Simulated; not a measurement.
# Neighbours in HfO₂, shell by shell

HfO₂, trigonal, space group P3̄m1 (No. 164), with a = 3.219 Å and c = 5.219 Å. The picture shows the structure after relaxing cell and atoms with PBEsol.

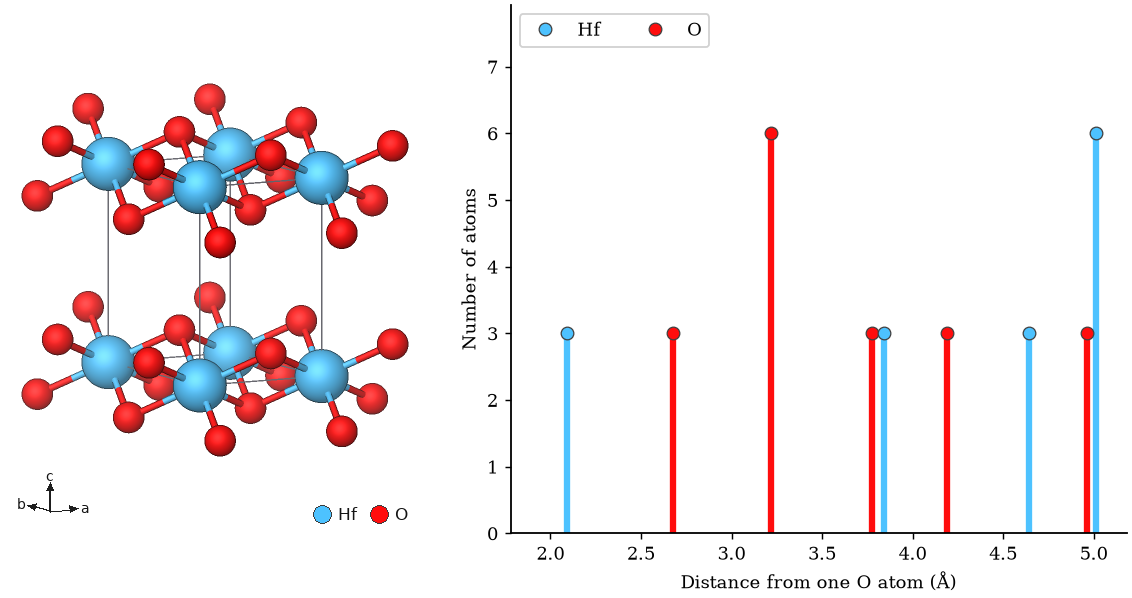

Counting outward from one O, the atoms come in shells: 3 Hf at 2.09 Å, 3 O at 2.68 Å, 6 O at 3.22 Å and 3 O at 3.78 Å. These are the distances at which a pair distribution function of the crystal peaks. The nearest other O atoms lie 2.68 Å away, 1.28 times as far as the first shell.

| distance (Å) | element | atoms |
| --- | --- | --- |
| 2.094 | Hf | 3 |
| 2.679 | O | 3 |
| 3.219 | O | 6 |
| 3.778 | O | 3 |
| 3.840 | Hf | 3 |
| 4.188 | O | 3 |
| 4.643 | Hf | 3 |
| 4.963 | O | 3 |
| 5.011 | Hf | 6 |

The structure was constructed for the calculation and doesn't come from an experiment.

Measured cost: 30 s on 8 threads of Arm Neoverse N1, shared host (cell relaxation, PBEsol, HfO2, 3 atoms, k-mesh 9×9×4, cutoff 420 eV).
